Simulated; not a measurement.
# GaP and InP side by side

GaP and InP in single layers of one structure, both from a PBEsol calculation by the program. They differ in one element alone, Ga and In, which stand in one column of the periodic table. Each panel has its zero at its own valence-band top.

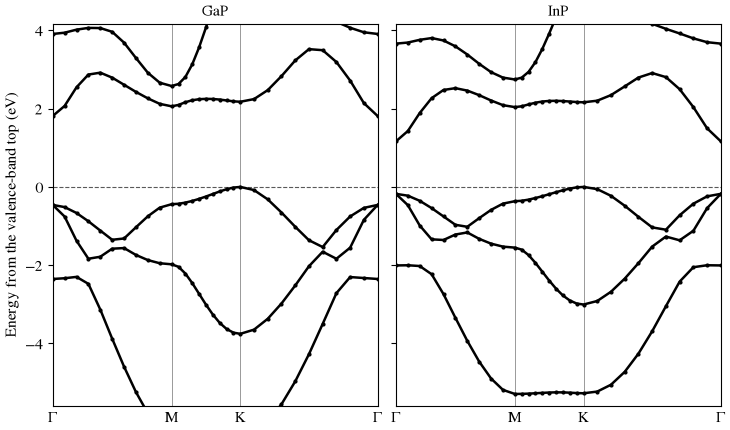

| compound | a (Å) | gap on the path (eV) | kind | valence top | conduction bottom |
| --- | --- | --- | --- | --- | --- |
| GaP | 3.86 | 1.81 | indirect | K | Γ |
| InP | 4.17 | 1.16 | indirect | K | Γ |

From GaP to InP the gap falls, from 1.81 to 1.16 eV. Both gaps are indirect on this path. Spin–orbit coupling is left out, which matters most for the heaviest of them.

Measured cost of the runs behind these results (SCF and bands, PBEsol, 2 atoms, k-mesh 6×6×1, cutoff 420 eV), on shared hosts:

| formula | hardware | wall time |
| --- | --- | --- |
| GaP | 4 threads of Arm Neoverse V1 | 3.1 s |
| InP | 8 threads of Arm Neoverse V1 | 1.9 s |
